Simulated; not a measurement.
# Run report: CrIBr, single-point calculation

The run: single-point calculation of CrIBr (slab, 3 atoms in the cell). Method and program: DFT PBE+D3(BJ), scalar-relativistic, plane waves, PAW, spin-polarised.

It belongs to a series of runs on one base structure; here: clean surface. Figures and captions count atoms from 1; the log counts them from 0 in places.

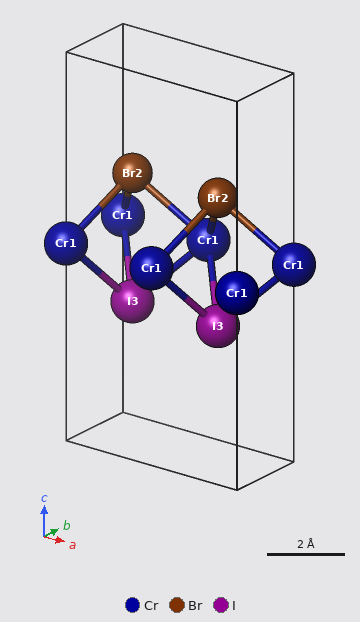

**Figure 1.** The structure (ball-and-stick view of the 2 × 1 repeat of the cell, with the vacuum cut short, seen slightly off an axis; atoms are numbered from 1 in the order of the input). Near neighbours in the crystal (not all of them lie inside the picture): Cr has 3 Br at 2.71 Å and 3 I at 2.85 Å; Br has 3 Cr at 2.71 Å; I has 3 Cr at 2.85 Å.

## Input
```yaml
crystal:
  lattice:
    - [3.7650269066, 0.0, 0.0]
    - [-1.8825134533, 3.2606089471, 0.0]
    - [0.0, 0.0, 21.4522880942]
  atoms:
    - { symbol: Cr, position: [0.0, 0.0, 0.5054077604], spin: 3.97 }
    - { symbol: Br, position: [0.3333333333, 0.6666666667, 0.5804643327] }
    - { symbol: I, position: [0.3333333333, 0.6666666667, 0.4195356673] }
basis:
  ecutwfc: 420.0
  fft_grid_basis: typed
kpoints:
  mp_grid: { grid: [21, 21, 1] }
hamiltonian:
  xc: pbe
  dispersion: d3bj
  pseudopotentials: { kind: paw }
scf:
  occupations: { method: gaussian, width: 0.05 }
output:
  forces: true
  eigenvalues: true
  populations: true
  band_densities:
    - { e_range: [-2.0, -1.0] }
    - { e_range: [-1.0, -0.5] }
    - { e_range: [-0.5, -0.25] }
    - { e_range: [-0.25, 0.0] }
    - { e_range: [0.0, 0.25] }
    - { e_range: [0.25, 0.5] }
    - { e_range: [0.5, 1.0] }
    - { e_range: [1.0, 1.5] }
  band_residual_tolerance: 1.0e-05
  write_potential: true
  elf: true
  write_density: true
  volumetric_format: npy
efield:
  axis: 3
  dipole_correction: true
  ramp_width: 0.04
magnetization:
  spin_polarized: true
checkpoint:
  read: start.run
  write: ck
  compress: false
  write_wavefunctions: false
  write_every: 100000
```

Command:
```bash
dft run input.yaml --threads 1 --pin off --max-ram 2211MiB --backend cpu --events-out ev --progress --plain --runs-dir out
```

## What the program printed
```
Engine: dft, aarch64-unknown-linux-gnu
Pseudopotentials: kind: paw
Pseudopotential: Cr, paw, valence charge 14, recommended cutoff 420 eV (normal), Cr.paw
Pseudopotential: Br, paw, valence charge 7, recommended cutoff 420 eV (normal), Br.paw
Pseudopotential: I, paw, valence charge 17, recommended cutoff 420 eV (normal), I.paw
Functional definition: PBE
  parameter kappa = 0.804
  parameter beta = 0.06672455060314922
  exchange = pbe_x(kappa = kappa, mu = beta*pi^2/3)
  correlation = pbe_c(beta = beta)
Crystal: 3 atoms, lattice volume = 263.354 Å³
Basis set: ecut = 420 eV, 5159 PW (Γ), exchange–correlation on 54×54×288 points (8 copies of the dense FFT grid, shifted against one another)
Bands: 26, of which v1, the nominal top of the filled ones, is band 19 counted from 1 (18 counted from 0)
Symmetry: 6 space group operations
k-points: 48 of 441 (time reversal used)
Non-local potential: Cr, projectors of the file, l = 0: 3, l = 1: 2, l = 2: 3, l = 3: 1
Non-local potential: Br, projectors of the file, l = 0: 2, l = 1: 2, l = 2: 2
Non-local potential: I, projectors of the file, l = 0: 2, l = 1: 2, l = 2: 2, l = 3: 2
PAW form: soft (Blöchl's): semilocal exchange-correlation on the pseudo side does not see the compensation charge
PAW one-centre angular grid: Cr, 590 points (default); XC on 64 Gauss nodes
PAW one-centre angular grid: Br, 110 points (default); XC on 64 Gauss nodes
PAW one-centre angular grid: I, 590 points (default); XC on 64 Gauss nodes
Initial density: read from a saved state, or passed on in memory by an earlier SCF of this step, an earlier step, the calling program or the single point that the run made first
Starting moments: Σ|m| = 3.97 μB on 1 of 3 sites; this step starts from the density that it was given
Initial wavefunctions: pseudopotential atomic-orbital guess
Functional: x = pbe(κ = 0.804, μ = 0.2195149727645171), c = pbe(β = 0.06672455060314922)
iter 1 solved again at ethr=5.09e-6 eV; its pass at ethr=3.10e-3 eV (dr2=1.94e-3 eV) is discarded
SCF iter   1: F=—  HF=-13675.403086 eV  |F-HF|=—  |Δ(HF+E_count)|=         —  Δρ=9.37e-5 (↑9.37e-5 ↓1.48e-6)  dr2=5.40e-5  dr2_m=5.40e-6  M=4.000 μB ∫|m|=4.173 μB  β_m=1.20  ethr=5.09e-6  p=-0.039 e·Å  D=-2.65e-2 V/Å  ΔV_dip=0.57 eV  dr2_dipole=5.33e-6  V_vac-E_F(+/−)=4.99/4.42 eV  ⟨swp⟩=3.3  Hψ=22728  notcnv=0
efield: sawtooth ramp at fractional position 0.9800 (handed on by an earlier solve), width 0.0400; the density the first Hamiltonian is built on has a dipole p = -0.039 e·Å; the dipole correction subtracts the counter field D = -2.65e-2 V/Å, which shifts the + side's vacuum level by +0.57 eV against the − side's; the planar-averaged density in the ramp window peaks in size at 3.1e-6 e/Å³
preconditioner: auto → LDOS  [metal: Δε(μ)=0.006 eV  Ē_g=9.007 eV  σ=0.050 eV  W_gap=0.07  n_scr=30 (ndim 8)  ℏωp=10.2 eV  f_vac=0.668  D(μ)=2.93/eV (n_scr^D=8)]
spin=Collinear: LDOS preconditioning applied to the charge; magnetization (m = ρ↑ − ρ↓) channel mixes plain (no charge-response kernel on spin).
SCF iter   2: F=—  HF=-13675.403160 eV  |F-HF|=—  |Δ(HF+E_count)|=   7.41e-5  Δρ=4.81e-5 (↑4.81e-5 ↓4.47e-5)  dr2=5.63e-5  dr2_m=3.60e-8  M=4.000 μB ∫|m|=4.174 μB  β_m=0.36  ethr=1.42e-7  p=-0.039 e·Å  D=-2.65e-2 V/Å  ΔV_dip=0.57 eV  dr2_dipole=5.87e-6  V_vac-E_F(+/−)=4.99/4.42 eV  ⟨swp⟩=2.0  Hψ=3195  notcnv=0
density mixer auto → msr1: a metal under ldos (density of states about μ 0.92 of a free-electron gas's, 30 screened modes)
SCF iter   3: F=—  HF=-13675.403157 eV  |F-HF|=—  |Δ(HF+E_count)|=   2.41e-6  Δρ=3.97e-5 (↑3.93e-5 ↓3.97e-5)  dr2=4.26e-5  dr2_m=1.44e-8  M=4.000 μB ∫|m|=4.174 μB  β_m=0.68  ethr=1.42e-7  p=-0.039 e·Å  D=-2.65e-2 V/Å  ΔV_dip=0.57 eV  dr2_dipole=4.41e-6  V_vac-E_F(+/−)=4.99/4.42 eV  ⟨swp⟩=1.0  Hψ=2496  notcnv=0
SCF iter   4: F=—  HF=-13675.403152 eV  |F-HF|=—  |Δ(HF+E_count)|=   5.60e-6  Δρ=1.44e-5 (↑1.40e-5 ↓1.44e-5)  dr2=5.15e-6  dr2_m=2.62e-8  M=4.000 μB ∫|m|=4.174 μB  β_m=0.83  ethr=1.12e-7  p=-0.039 e·Å  D=-2.66e-2 V/Å  ΔV_dip=0.57 eV  dr2_dipole=4.58e-7  V_vac-E_F(+/−)=4.99/4.42 eV  ⟨swp⟩=1.0  Hψ=2497  notcnv=0
SCF iter   5: F=—  HF=-13675.403154 eV  |F-HF|=—  |Δ(HF+E_count)|=   2.45e-6  Δρ=7.36e-6 (↑5.60e-6 ↓7.36e-6)  dr2=5.98e-7  dr2_m=1.31e-8  M=4.000 μB ∫|m|=4.173 μB  β_m=0.71  ethr=1.36e-8  p=-0.039 e·Å  D=-2.67e-2 V/Å  ΔV_dip=0.57 eV  dr2_dipole=1.05e-8  V_vac-E_F(+/−)=4.99/4.42 eV  ⟨swp⟩=2.3  Hψ=3431  notcnv=0
iter 6 met the thresholds in force, and the SCF goes on: an eigenvalue changes by 4.65 meV, over its tolerance of 0.50 meV (output.eigenvalues, Limitations)
SCF iter   6: F=-13675.403154 eV  HF=-13675.403154 eV  |F-HF|=9.62e-9  |Δ(HF+E_count)|=   1.46e-7  Δρ=3.01e-6 (↑3.01e-6 ↓1.89e-6)  dr2=5.40e-8  dr2_m=9.80e-9  M=4.000 μB ∫|m|=4.173 μB  β_m=0.69  ethr=2.63e-10  p=-0.039 e·Å  D=-2.67e-2 V/Å  ΔV_dip=0.57 eV  dr2_dipole=7.58e-11  V_vac-E_F(+/−)=4.99/4.42 eV  ⟨swp⟩=18.2  Hψ=24073  notcnv=0
iter 7 met the thresholds in force, and the SCF goes on: an eigenvalue changes by 2.67 meV, over its tolerance of 0.50 meV (output.eigenvalues, Limitations)
SCF iter   7: F=-13675.403154 eV  HF=-13675.403154 eV  |F-HF|=1.28e-9  |Δ(HF+E_count)|=   4.00e-8  Δρ=9.73e-7 (↑9.73e-7 ↓7.55e-7)  dr2=4.66e-9  dr2_m=8.03e-10  M=4.000 μB ∫|m|=4.173 μB  β_m=1.00  ethr=1.42e-10  p=-0.039 e·Å  D=-2.67e-2 V/Å  ΔV_dip=0.57 eV  dr2_dipole=1.52e-10  V_vac-E_F(+/−)=4.99/4.42 eV  ⟨swp⟩=14.5  Hψ=19286  notcnv=0
Mixer restart at iter 7: flushing history
SCF iter   8: F=-13675.403154 eV  HF=-13675.403154 eV  |F-HF|=1.85e-7  |Δ(HF+E_count)|=   2.63e-8  Δρ=4.32e-6 (↑4.32e-6 ↓1.27e-6)  dr2=1.71e-7  dr2_m=6.14e-9  M=4.000 μB ∫|m|=4.173 μB  β_m=1.00  ethr=1.23e-11  p=-0.039 e·Å  D=-2.67e-2 V/Å  ΔV_dip=0.57 eV  dr2_dipole=1.81e-8  V_vac-E_F(+/−)=4.99/4.42 eV  ⟨swp⟩=3.0  Hψ=4677  notcnv=0  κ⁻¹=1.0e0(r=1)
SCF iter   9: F=-13675.403154 eV  HF=-13675.403154 eV  |F-HF|=9.72e-9  |Δ(HF+E_count)|=   1.98e-8  Δρ=5.76e-7 (↑5.76e-7 ↓2.06e-7)  dr2=8.37e-9  dr2_m=1.56e-10  M=4.000 μB ∫|m|=4.173 μB  ethr=1.23e-11  p=-0.039 e·Å  D=-2.67e-2 V/Å  ΔV_dip=0.57 eV  dr2_dipole=1.88e-9  V_vac-E_F(+/−)=4.99/4.42 eV  ⟨swp⟩=11.9  Hψ=18075  notcnv=0
SCF 1 converged in 9 iterations: F = -13675.403154 eV  dr2 = 8.37e-9
  greatest PAW one-centre occupation: 1.000 electrons in one spin orbital (limit 2), on the Cr atom at site 0 (counted from 0), in its partial waves of l = 0
WARN: The output density's exchange-correlation potential varies sharply where the density is thin. Do not read a vacuum level from v_tot or v_xc, or from such a field of the output density. On a cell that repeats whose density bears no net charge and no dipole along the vacuum's axis use v_es (v_loc + v_h of the components); under efield.dipole_correction with no amplitude use v_es + v_field, which holds any external_charges[].barrier, or the levels of the report's work_function block, which leave it out; under a non-zero efield.amplitude the vacuum is tilted and has no level; on a cell that repeats and bears such a dipole with no correction it is tilted too, and efield.dipole_correction with no amplitude gives each side of its ramp a level where efield: is served; in a cell that repeats whose density bears a net charge (total_charge, or a fill off its count) it is curved and has none; of a slab under crystal.periodic whose density bears no net charge use v_es, which has a level on each side, short of where the two are joined; of another it falls or rises all the way out and has none; of a slab beside external_charges read slab_vacuum_level instead, which it has where they leave it neutral. The grid or the basis barely resolves most such structure, and the values can differ between equally converged runs; as a rule a tighter scf.convergence.dr2_threshold does not remove it. Where the density itself ripples (under the LDA too) a higher basis.ecutwfc lessens it. The files hold the spikes' plane waves up to the density's cutoff. Files: v_tot_of_output_density and the like, and their columns of v_z.tsv (output.write_potential); v_xc_of_output_density and the like, and their columns of v_comp_z.tsv (output.write_potential_components). Measured: with its Gaussian average of σ = 0.25 Å subtracted twice, the exchange-correlation potential is over 0.1 eV at 22 of the grid points where the equally averaged density (valence and model cores) is under 1e-3 e/Å³, and 0.286 eV at the most among them, at an averaged density of 1.4e-9 e/Å³. The input density's (outcome.potential() and, of a run that writes arrays, v_tot and v_xc) is over 0.1 eV, so measured, at 25 points of its own thin density, 0.349 eV at the most. See output.write_potential in the manual, Limitations
SCF converged after 9 iterations
an eigenvalue changed by more than its tolerance at an iteration that met the thresholds in force, so the SCF went on 2 times, its first undamped step at iteration 7: the last check found none over its tolerance
Magnetization: 4.0000 μB (21.0000 up, 17.0000 down)
Absolute magnetization: 4.1754 μB (∫|ρ↑−ρ↓|, with the PAW one-centre terms)
Spin contamination: 0.0915 ħ² per cell (⟨S²⟩ above its minimum at these occupations)
Per-site moments (μB) at R_I (Å): [(3.610232859969256, 1.1158622838963566), (-0.0038144137745435005, 1.1158622838963566), (-0.06346186040902667, 1.1753477796732534)]
Free energy (F): -13675.403154 eV
Harris-Foulkes:  -13675.403154 eV  (|F-HF|=9.72e-9)
Internal energy: -13675.399504 eV  (E = F + TS)
E sigma→0 (E₀):  -13675.401329 eV
Entropy (-TS):   -0.003650 eV (-1.217 meV/atom)
Fermi energy:    -0.745555 eV
Dipole field:    D = -0.026702 V/Å  (p = -0.038862 e·Å, saw-weighted, corrected)
Work function:   Φ+ = 4.9908 eV   Φ− = 4.4180 eV
Levels:          The Fermi level and band energies are counted from a zero that moves with the ramp; work functions are not
--- Per-component energies (eV) ---
  E_band       = -987.756161
  E_kinetic    = 663.697117
  E_local      = -26661.830051  (includes V_loc(G=0)·N_el)
  E_nonlocal   = 65.751684
  E_hartree    = 13013.287130
  E_xc         = -529.322903
  E_vxc        = -406.374664  (∫ρ·V_xc dr)
  E_paw        = -8263.446610  (= ΣΔE_a)
  E_vpaw       = -675.160199  (= ΣTr[D̂ρ^β])
  E_aug_tail   = 0.000363  (compensation charges beyond the density's cutoff)
  E_efield     = 0.000519  (sawtooth field / dipole correction)
  E_vefield    = -0.416518  (∫n·V_field dr)
  E_ewald      = 8037.290026
  E_disp       = -0.826778  (pairwise vdW)
  E_smearing   = -0.003650  (= −TS)
  E_closure    = -0.000000  (closes the sum)
  Σ components = -13675.403154   (vs F -13675.403154, Δ=0.00e0)
--- Forces (eV/Å), atoms counted from 1 ---
  atom   1  Cr     0.00000000    -0.00000000    -0.00064057
  atom   2  Br    -0.00000000     0.00000000    -0.00144982
  atom   3  I      0.00000000     0.00000000     0.00209938
  max |Σ_I F_I| component: 8.99e-6 eV/Å
--- Band table (eV; the first three rows and the last of 96) ---
  k-point 0 ↑: bands = ["-73.5914", "-46.3654", "-46.3654", "-46.3619", "-46.3609", "-46.3609", "-45.0696", "-44.9344", "-44.9344", "-16.6192", "-14.7049", "-6.4736", "-4.0000", "-4.0000", "-3.7350", "-3.0168", "-3.0168", "-2.2985", "-1.1831", "-1.1831", "-0.7340", "-0.7340", "1.4808", "3.1751", "3.7505", "4.3231"]
  k-point 1 ↑: bands = ["-73.5914", "-46.3654", "-46.3653", "-46.3618", "-46.3610", "-46.3609", "-45.0695", "-44.9346", "-44.9344", "-16.6099", "-14.6887", "-6.4536", "-4.0731", "-4.0022", "-3.7242", "-3.0696", "-3.0377", "-2.3075", "-1.2081", "-1.1825", "-0.8178", "-0.7430", "1.5850", "3.2196", "3.8012", "4.3535"]
  k-point 2 ↑: bands = ["-73.5914", "-46.3654", "-46.3651", "-46.3617", "-46.3610", "-46.3609", "-45.0693", "-44.9353", "-44.9346", "-16.5824", "-14.6406", "-6.3947", "-4.2631", "-4.0096", "-3.7218", "-3.2255", "-3.0949", "-2.3346", "-1.2624", "-1.1918", "-1.0048", "-0.7583", "1.8490", "3.3395", "3.9233", "4.4407"]
  k-point 47 ↓: bands = ["-69.8251", "-46.3745", "-46.3743", "-46.3724", "-46.3715", "-46.3715", "-41.5417", "-41.1346", "-41.1325", "-16.1027", "-13.7254", "-5.6004", "-5.3210", "-5.1093", "-5.0194", "-4.8495", "-3.1819", "0.9478", "1.4767", "1.5601", "1.8955", "2.1641", "3.7747", "3.8648", "6.6077", "6.6319"]
--- Löwdin populations: 3 sites ---
  site symbol       q [e]    m [muB]
     0     Cr     13.3515     3.9869
     1     Br      7.3041     0.0280
     2      I     17.1688    -0.0732
  spilling = 0.004624 (of n_electrons = 38.000000)
--- Band densities, each state counted as filled ---
  window                                       electrons  max residual (eV)  cut levels
  e_range: [-2, -1]                  1.344671 + 0.249433             6.4e-9           0
  e_range: [-1, -0.5]                1.596372 + 0.000000             4.9e-9           0
  e_range: [-0.5, -0.25]             0.535147 + 0.000000             7.0e-9           0
  e_range: [-0.25, 0]                0.507937 + 0.000000             7.9e-9           0
  e_range: [0, 0.25]                 1.015873 + 0.000000             3.0e-6           0
  e_range: [0.25, 0.5]               0.000000 + 0.000000                  -           0
  e_range: [0.5, 1]                  0.000000 + 0.013605             1.5e-6           0
  e_range: [1, 1.5]                  0.000000 + 0.802721             3.3e-6           0
```

## File populations.tsv
```
# site	symbol	l	j	q_up	q_dn
# orbitals = lowdin
# n_electrons = 38.000000
# spilling = 0.004624
0	Cr	0_3S	-	0.998857	0.998992
0	Cr	0_4S	-	0.297207	0.231993
0	Cr	1_3P	-	2.999432	2.999499
0	Cr	2_3D	-	4.373707	0.451771
1	Br	0_4S	-	0.958102	0.941981
1	Br	1_4P	-	2.707938	2.696047
2	I	0_5S	-	0.969174	0.958896
2	I	1_5P	-	2.578821	2.662605
2	I	2_4D	-	4.999790	4.999488
```

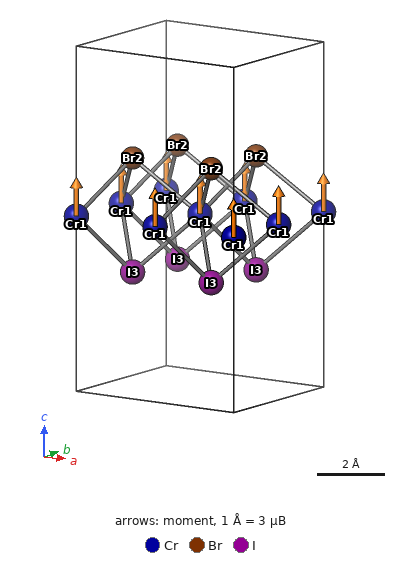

**Figure 2.** Magnetic moments of the sites as orange arrows (ball-and-stick view of the 2 × 2 repeat of the cell, with the vacuum cut short, seen slightly off an axis; atoms are numbered from 1 in the order of the input); small moments hardly show. The run is collinear, so the axis drawn is arbitrary. Site moments: Cr1 (3.61 μB); I3 (−0.06 μB). They are counted near the atoms and needn't add up to the moment of the cell.

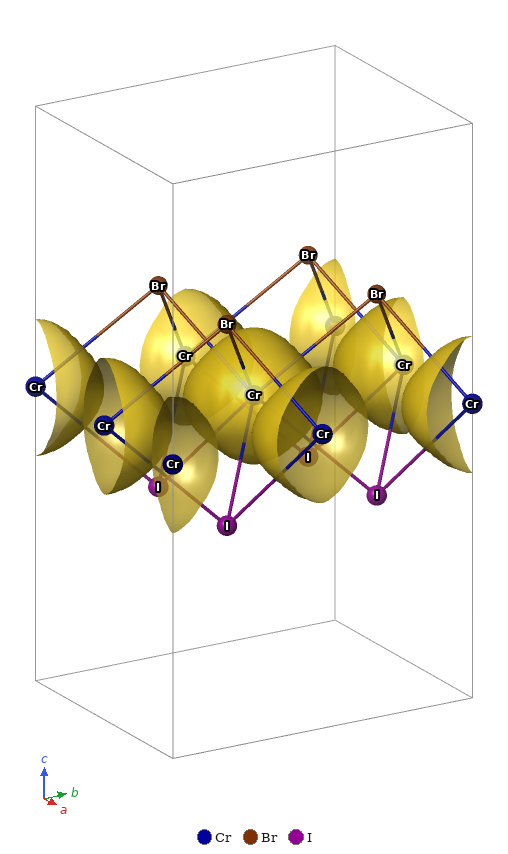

**Figure 3.** Isosurface of the magnetisation density (up minus down) at +0.1 e/Å³ (yellow), seen slightly off an axis. Sticks mark near contacts. The spin density sits on Cr: +3.6 μB in one cell of 3 atoms: a single local moment. The cell of the calculation (3 atoms) carries 4.0 μB net. The fields are those of the smooth PAW valence density.

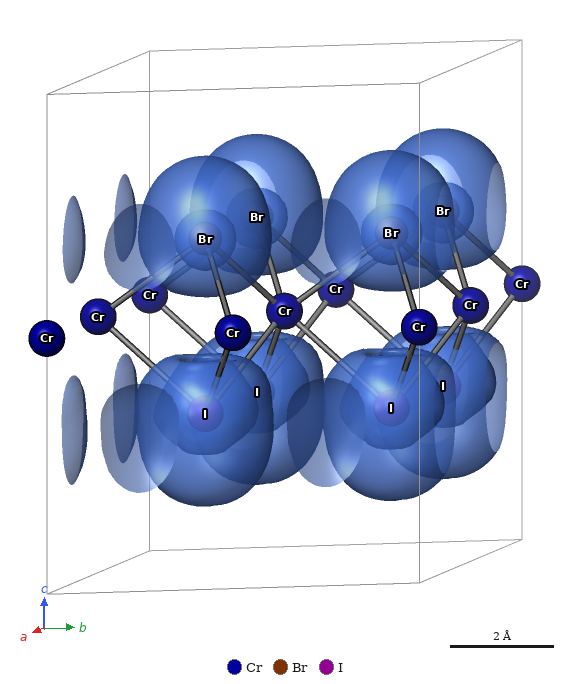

**Figure 4.** Isosurface of the ELF at 0.65 (blue), seen slightly off an axis. Only the valence region is drawn (cores and ρ < 0.01 e/Å³ removed). Sticks mark near contacts. Counts are for one cell; the picture repeats the cell along the surface. Profiles from the grid: Cr–Br (2.71 Å): the ELF is about 0.45 at the midpoint (no shared pair; the contact is polar). Cr–I (2.85 Å): the ELF is about 0.60 at the midpoint (no shared pair; the contact is polar).

## Key numbers

| quantity | value |
| --- | --- |
| outcome | converged |
| electrons treated | 38 |
| free energy | −13675.4032 eV |
| work function, top face | 4.99 eV |
| work function, bottom face | 4.42 eV |
| Fermi energy | −0.746 eV |
| gap on the k-point mesh | none (metallic) |
| net moment of the cell | 4.00 μB |
| integrated absolute moment | 4.18 μB |
| work function (upper face) | 4.99 eV |
| largest force (length of the vector) | 0.002 eV/Å |
| hardware | 1 thread of Arm Neoverse N1, 98 GiB of memory available, shared host |
| wall time | 3.6 min |
| peak memory | 0.79 GiB |

## Notes

The program warns: the state was not tested for a lower one; the exchange-correlation potential is rough where the density is thin.
